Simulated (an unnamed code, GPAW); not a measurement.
**Ballistic transport through a Bi chain with a Cl atom bridging one bond, cheap and dear**

Wanted: the zero-bias transmission of a Bi chain with a Cl atom bridging one bond on a ladder of levels, with run times.

Program: GPAW 26.7.0 and the unnamed code. Level of theory: unnamed-code plane waves; Landauer transmission by layers, zero bias, in the first sound run; inputs show where later runs differ. Results are calculated unless marked as measured.

## 1. The starting structure

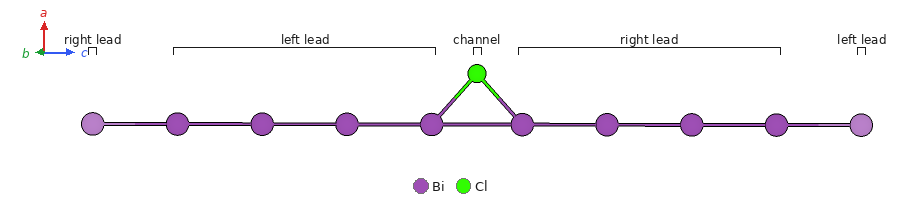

The starting structure, seen from the side, with the c axis across the page (bismuth purple, chlorine green). Some periodic images of atoms are drawn too.

The cell holds 9 atoms: 8 Bi and 1 Cl. Cell: a = 9.000 Å, b = 9.000 Å, c = 23.400 Å, α = 90.0°, β = 90.0°, γ = 90.0°. Regions: left lead, 4 atoms (4 Bi); channel, 1 atom (1 Cl); right lead, 4 atoms (4 Bi). Vacuum lies along a and b. The structure is stacked along c, and the current runs across the ab planes.

## 2. Plane waves, LDA

A plane-wave run comes first: its basis does not favour the atoms, so it serves as the reference for the orbital bases.

input.yaml reads:

```yaml
crystal:
  lattice:
    - [9.0, 0.0, 0.0]
    - [0.0, 9.0, 0.0]
    - [0.0, 0.0, 23.4]
  atoms:
    - { symbol: Bi, position: [0.5, 0.5, 0.061965812] }
    - { symbol: Bi, position: [0.5, 0.5, 0.1858974359] }
    - { symbol: Bi, position: [0.5, 0.5, 0.3098290598] }
    - { symbol: Bi, position: [0.5, 0.5, 0.4337606838] }
    - { symbol: Cl, position: [0.691415867, 0.5, 0.5] }
    - { symbol: Bi, position: [0.5, 0.5, 0.5662393162] }
    - { symbol: Bi, position: [0.5, 0.5, 0.6901709402] }
    - { symbol: Bi, position: [0.5, 0.5, 0.8141025641] }
    - { symbol: Bi, position: [0.5, 0.5, 0.938034188] }
kpoints:
  mp_grid: { grid: [1, 1, 3] }
hamiltonian:
  xc: lda
scf:
  occupations: { method: fermi_dirac, width: 0.1 }
output:
  transmission:
    leads: [[0, 1]]
    e_range: [-2, 2]
    de: 0.05
    kmesh: [1, 1]
    reduced_basis: true
  write_potential: true
  write_density: true
  volumetric_format: npy
```

On the command line:

```console
> dft run input.yaml --threads 2 --pin off --max-ram 4096MiB --backend cpu --events-out ev --progress --plain --runs-dir out
```

Numbers of over 12 decimals in the logs are rounded to 6 here.

What it wrote:

```text
Engine: dft, x86_64-unknown-linux-gnu
Pseudopotentials: kind: paw
Pseudopotential: Bi, paw, valence charge 15, recommended cutoff 420 eV (normal), Bi.paw
Pseudopotential: Cl, paw, valence charge 7, recommended cutoff 420 eV (normal), Cl.paw
Functional definition: SPW92
  exchange = slater_x
  correlation = pw_c
Crystal: 9 atoms, lattice volume = 1895.400 Å³
Basis set: ecut = 420 eV, 37003 PW (Γ)
Bands: 77, of which v1, the nominal top of the filled ones, is band 64 counted from 1 (63 counted from 0)
Symmetry: 4 space group operations
Space group: Pmm2 (ITA 25), of the structure as read, at distance tolerance 1.2e-4 Å
k-points: 2 of 3
Non-local potential: Bi, projectors of the file, l = 0: 2, l = 1: 2, l = 2: 2, l = 3: 2
Non-local potential: Cl, projectors of the file, l = 0: 2, l = 1: 2, l = 2: 2
PAW form: soft (Blöchl's): semilocal exchange-correlation on the pseudo side does not see the compensation charge
PAW frozen core: Bi, regenerated for the run's functional, and the local potential with it (the file was generated under x = pbe(κ = 0.804, μ = 0.219515), c = pbe(β = 0.066725))
PAW frozen core: Cl, regenerated for the run's functional, and the local potential with it (the file was generated under x = pbe(κ = 0.804, μ = 0.219515), c = pbe(β = 0.066725))
PAW one-centre angular grid: Bi, 590 points (default); XC on 64 Gauss nodes
PAW one-centre angular grid: Cl, 110 points (default); XC on 64 Gauss nodes
Initial density: superposition of atomic densities (neutral atoms: chi_scale 0, normalization atom), corrected by the library's trained network
Initial wavefunctions: pseudopotential atomic-orbital guess
Functional: x = slater, c = lda
SCF iter   1: F=—  HF=-97719.179709 eV  |F-HF|=—  |Δ(HF+E_count)|=         —  Δρ=2.19e-3  dr2=2.68e-1  ethr=1.77e-3  ⟨swp⟩=9.5  Hψ=647  notcnv=0
preconditioner: auto → LDOS  [metal: Δε(μ)=0.137 eV  Ē_g=4.488 eV  σ=0.100 eV  W_gap=0.32  n_scr=168 (ndim 8)  ℏωp=4.7 eV  f_vac=0.709  D(μ)=8.18/eV (n_scr^D=26)  β→1.0]
SCF iter   2: F=—  HF=-97719.170698 eV  |F-HF|=—  |Δ(HF+E_count)|=   9.01e-3  Δρ=1.04e-3  dr2=3.77e-2  ethr=2.11e-4  ⟨swp⟩=4.0  Hψ=338  notcnv=0  defer=1
SCF iter   3: F=—  HF=-97719.164619 eV  |F-HF|=—  |Δ(HF+E_count)|=   6.08e-3  Δρ=4.43e-4  dr2=5.18e-3  ethr=2.97e-5  ⟨swp⟩=2.0  Hψ=281  notcnv=0  defer=1
SCF iter   4: F=—  HF=-97719.163329 eV  |F-HF|=—  |Δ(HF+E_count)|=   1.29e-3  Δρ=1.01e-4  dr2=3.63e-4  ethr=4.08e-6  ⟨swp⟩=2.0  Hψ=278  notcnv=0  defer=1
SCF iter   5: F=—  HF=-97719.163298 eV  |F-HF|=—  |Δ(HF+E_count)|=   3.17e-5  Δρ=2.74e-5  dr2=3.29e-5  ethr=2.86e-7  ⟨swp⟩=3.0  Hψ=313  notcnv=0  defer=1
SCF iter   6: F=—  HF=-97719.163569 eV  |F-HF|=—  |Δ(HF+E_count)|=   2.72e-4  Δρ=7.67e-6  dr2=1.66e-6  ethr=2.59e-8  ⟨swp⟩=2.0  Hψ=254  notcnv=0  defer=1
SCF iter   7: F=—  HF=-97719.163570 eV  |F-HF|=—  |Δ(HF+E_count)|=   2.17e-7  Δρ=2.29e-6  dr2=1.44e-7  ethr=1.31e-9  ⟨swp⟩=2.0  Hψ=271  notcnv=0  defer=1
SCF iter   8: F=-97719.163570 eV  HF=-97719.163570 eV  |F-HF|=4.42e-9  |Δ(HF+E_count)|=   8.56e-9  Δρ=7.14e-7  dr2=1.36e-8  ethr=7.87e-11  ⟨swp⟩=11.5  Hψ=457  notcnv=0
SCF 1 converged in 8 iterations: F = -97719.163570 eV  dr2 = 1.36e-8
  greatest PAW one-centre occupation: 0.989 electrons in one spin orbital (limit 2), on the Bi atom at site 3 (counted from 0), in its partial waves of l = 2
transmission: 30 of 180 steps passed
transmission: 60 of 180 steps passed
[...]
transmission: 180 of 180 steps passed
WARN: The output density's exchange-correlation potential varies sharply where the density is thin. Do not read a vacuum level from v_tot or v_xc, or from such a field of the output density. On a cell that repeats whose density bears no net charge and no dipole along the vacuum's axis use v_es (v_loc + v_h of the components); under efield.dipole_correction with no amplitude use v_es + v_field, which holds any externa [...]
SCF converged after 8 iterations
Free energy (F): -97719.163570 eV
Harris-Foulkes:  -97719.163570 eV  (|F-HF|=4.42e-9)
Internal energy: -97718.893583 eV  (E = F + TS)
E sigma→0 (E₀):  -97719.028576 eV
Entropy (-TS):   -0.269987 eV (-29.999 meV/atom)
Fermi energy:    -2.530336 eV
--- Per-component energies (eV) ---
  E_band       = -2390.745304
  E_kinetic    = 2587.159883
  E_local      = -29477.820381  (includes V_loc(G=0)·N_el)
  E_nonlocal   = 4538.102276
  E_hartree    = 11768.117897
  E_xc         = -1297.900707
  E_vxc        = -1263.009176  (∫ρ·V_xc dr)
  E_paw        = -83448.800693  (= ΣΔE_a)
  E_vpaw       = -2311.401270  (= ΣTr[D̂ρ^β])
  E_aug_tail   = -0.004118  (compensation charges beyond the density's cutoff)
  E_ewald      = -2387.899154
  E_core_change = 0.151413  (= ΣΔE_core)
  E_smearing   = -0.269987  (= −TS)
  E_closure    = -0.000000  (closes the sum)
  Σ components = -97719.163570   (vs F -97719.163570, Δ=0.00e0)
--- Band table (eV) ---
  k-point 0: bands = [... 60 lower, -3.1493, -2.9816, -2.6509, -2.6230, -2.1735, -1.8660, -1.5151, -1.4652, ... 9 higher]
  k-point 1: bands = [... 60 lower, -3.1127, -3.0872, -2.8257, -2.5018, -2.3273, -2.0421, -1.9488, -1.3648, ... 9 higher]
--- Transmission ---
  basis      : 717 plane waves across, 30 finite elements along
  points     : 1, standing for a mesh of 1 x 1
  energies   : 81 from -2.000000 to 2.000000 eV about the Fermi level, 0.050000 eV apart; the leads are filled to 0.000000 eV, and channels, transmission and decay are at 0.000000 eV
  crystal 0  : Bi1, at the sites [0, 1], period 2.9000 Å, over 23.20 Å; its Hamiltonian steps by up to 21.4 meV
    offset         : up to 0.0000 Å between an atom of the period and one for which it stands
    channels       : 3.000000e0 a spin
    conductance    : none, the energies end too early or step too widely for 300 K: set another output.transmission.e_range or a lower de, or, where they end at an eighth of basis.ecutwfc, a higher one
  junction   : crystal 0 to crystal 0, 0.00 to 20.50 Å
    transmission   : 1.364792e0 a spin
    error estimate : 1.036661e-4 a spin from the reduction of the transverse basis, at the most 2.836967e-4 at -1.450000 eV
    conductance    : none, the energies end too early or step too widely for 300 K: set another output.transmission.e_range or a lower de, or, where they end at an eighth of basis.ecutwfc, a higher one
```

Elapsed: 59 s, on 2 threads of AMD EPYC 9R45, shared host; peak memory 1.7 GiB.

This run has no spin polarisation although its electron count is odd.

Numbers from this step:

```
free energy                                             : -97719.1636 eV
smearing term TS                                        : 0.2700 eV
symmetry operations                                     : 4
lead level                                              : 0 eV from the Fermi level
transmission at the Fermi level (one spin)              : 1.365
open channels of the lead at the Fermi level (one spin) : 3
step of the potential along the lead                    : 21.4 meV
offset of the lead                                      : 0 Å
```

One spin. The transmission, zone mean by energy, zero at the Fermi level:

```
energy (eV)  transmission, zone mean
    -2.0000                    0.932
    -1.7500                    0.995
    -1.5000                    0.983
    -1.2500                     1.04
    -1.0000                     1.10
    -0.7500                     1.16
    -0.5000                     1.23
    -0.2500                     1.31
     0.0000                     1.36
     0.2500                     1.39
     0.5000                     1.41
     0.5500                     1.41
     0.7500                     1.40
     1.0000                     1.37
     1.2500                     1.32
     1.5000                     1.20
     1.7500                    0.804
     2.0000                    0.196
```

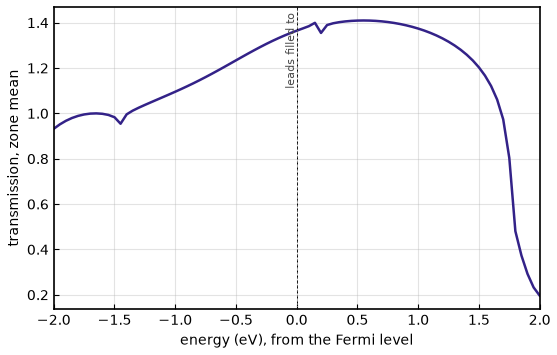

Transmission, zone mean against energy.

One spin. The open channels, zone mean by energy, zero at the Fermi level:

```
energy (eV)  open channels, zone mean
     -2.000                         1
     -1.500                         1
     -1.000                         3
     -0.500                         3
      0.000                         3
      0.500                         3
      1.000                         3
      1.500                         3
      2.000                         1
```

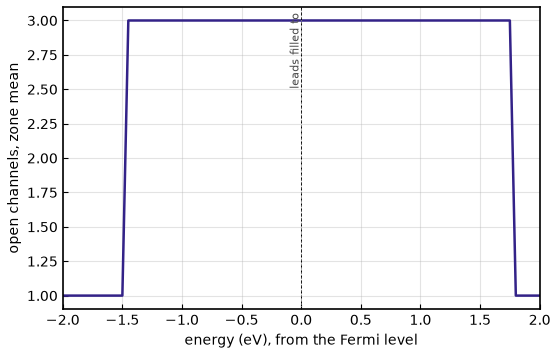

Open channels, zone mean against energy.

Crystal 0, spin -, k parallel (0, 0); distinct values, listed up to 1.5 1/Å. The Im kz of the slowest decaying states by energy, zero at the Fermi level:

```
energy (eV)  decay 1 (Å⁻¹)  decay 2 (Å⁻¹)  decay 3 (Å⁻¹)  decay 4 (Å⁻¹)
     -2.000          0.350          0.351           1.21           1.34
     -1.500          0.101          0.106           1.15           1.29
     -1.000           1.09           1.24           1.29           1.29
     -0.500           1.03           1.18           1.24           1.24
      0.000          0.961           1.13           1.20           1.20
      0.500          0.888           1.06           1.15           1.15
      1.000          0.808          0.999           1.10           1.10
      1.500          0.719          0.929           1.04           1.04
      2.000          0.126          0.128          0.618          0.854
```

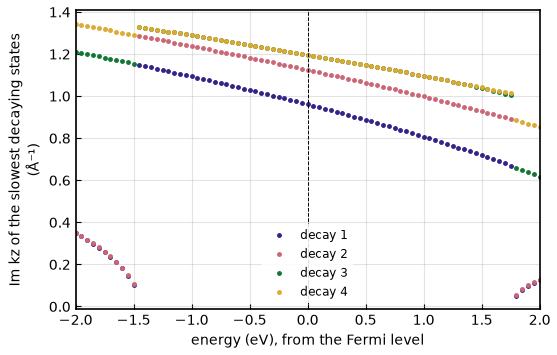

Im kz of the slowest decaying states, plotted against energy.

Crystal 0, spin -, k parallel (0, 0). The Re kz of states that move upwards by energy, zero at the Fermi level:

```
energy (eV)  channel 1 (Å⁻¹)  channel 2 (Å⁻¹)  channel 3 (Å⁻¹)
    -2.0000           -0.821                -                -
    -1.7500           -0.798                -                -
    -1.5000           -0.776                -                -
    -1.2500           -0.755            0.216            0.219
    -1.0000           -0.734            0.326            0.327
    -0.7500           -0.714            0.408            0.410
    -0.5000           -0.694            0.479            0.480
    -0.2500           -0.675            0.542            0.543
     0.0000           -0.656            0.600            0.602
     0.2500           -0.637            0.656            0.657
     0.5000           -0.618            0.709            0.710
     0.7500           -0.600            0.762            0.763
     1.0000           -0.582            0.816            0.817
     1.2500           -0.564            0.873            0.875
     1.5000           -0.547            0.939            0.941
     1.7500           -0.529             1.05             1.06
     2.0000           -0.512                -                -
```

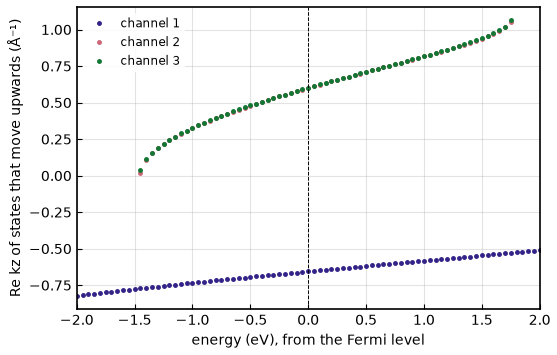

Re kz of states that move upwards against energy.

The electrostatic potential energy of an electron (with the applied field's), less the Fermi level, planar mean oscillates, so the rows of the table below give means over windows of 1 Å about each position, cut where the curve ends. Its maxima inside the range that stand out by 2 % of the span (Å: eV): 2.9: 4.49, 5.8: 4.46, 8.6: 4.31, 11.1: 3.02, 12.3: 3.02, 14.8: 4.31, 17.6: 4.46, 20.5: 4.49. Its minima: 1.5: 1.78, 4.4: 1.77, 7.3: 1.73, 10.2: 1.45, 11.7: 2.70, 13.2: 1.45, 16.1: 1.73, 19.0: 1.77, 21.9: 1.78.

The electrostatic potential energy of an electron (with the applied field's), less the Fermi level, planar mean by z; means over each step:

```
z (Å)  electrostatic potential energy of an electron (with the applied field's), less the Fermi level, planar mean (eV)
    0                                                                                                              4.36
    1                                                                                                              2.75
    2                                                                                                              2.98
    3                                                                                                              4.34
    4                                                                                                              2.52
    5                                                                                                              3.20
    6                                                                                                              4.25
    7                                                                                                              2.30
    8                                                                                                              3.35
    9                                                                                                              3.98
   10                                                                                                              1.88
   11                                                                                                              2.71
   12                                                                                                              2.84
   13                                                                                                              1.92
   14                                                                                                              3.20
   15                                                                                                              4.04
   16                                                                                                              2.15
   17                                                                                                              3.65
   18                                                                                                              4.03
   19                                                                                                              2.15
   20                                                                                                              3.88
   21                                                                                                              3.90
   22                                                                                                              2.16
   23                                                                                                              3.93
```

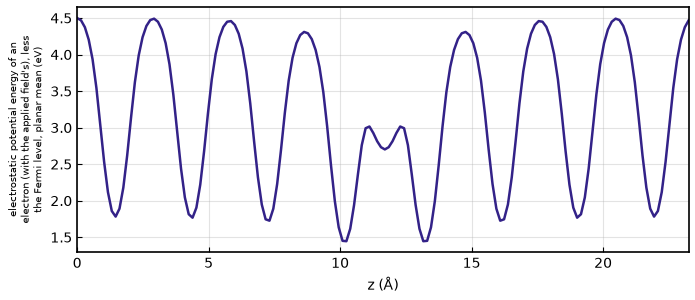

Electrostatic potential energy of an electron (with the applied field's), less the Fermi level, planar mean against z.

The valence density, planar mean oscillates, so the rows of the table below give means over windows of 2.93 Å about each position, cut where the curve ends. Its maxima inside the range that stand out by 2 % of the span (Å: e/Å³): 1.5: 0.144, 4.4: 0.144, 7.3: 0.143, 10.1: 0.144, 12.0: 0.0686, 13.3: 0.144, 16.1: 0.143, 19.0: 0.144, 21.9: 0.144. Its minima: 2.9: 0.0156, 5.8: 0.0158, 8.8: 0.0157, 11.0: 0.0612, 12.4: 0.0612, 14.6: 0.0157, 17.6: 0.0158, 20.5: 0.0156.

The valence density, planar mean by z; means over each step:

```
z (Å)  valence density, planar mean (e/Å³)
 1.47                               0.0634
 4.40                               0.0634
 7.33                               0.0636
10.26                               0.0777
13.19                               0.0770
16.12                               0.0636
19.05                               0.0634
21.98                               0.0666
```

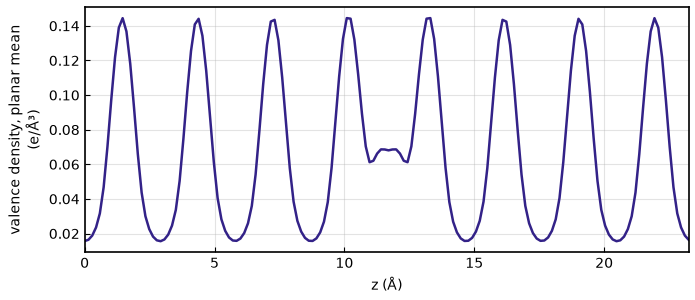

Valence density, planar mean, plotted against z.

T at the Fermi level is 1.36 of 3 open channels a spin, without spin-orbit coupling, which is large for these atoms.

[end of part 1 of 3]

[Logs are printed without paths, hosts, clocks, repeated set-up lines and the standing remarks that a program may print on its own settings, such as how far it seeks lower states.]

[Hosts, paths, dates, database ids (printed as entryN), source tags and the programs' standing remarks are cut or masked in the printed files.]
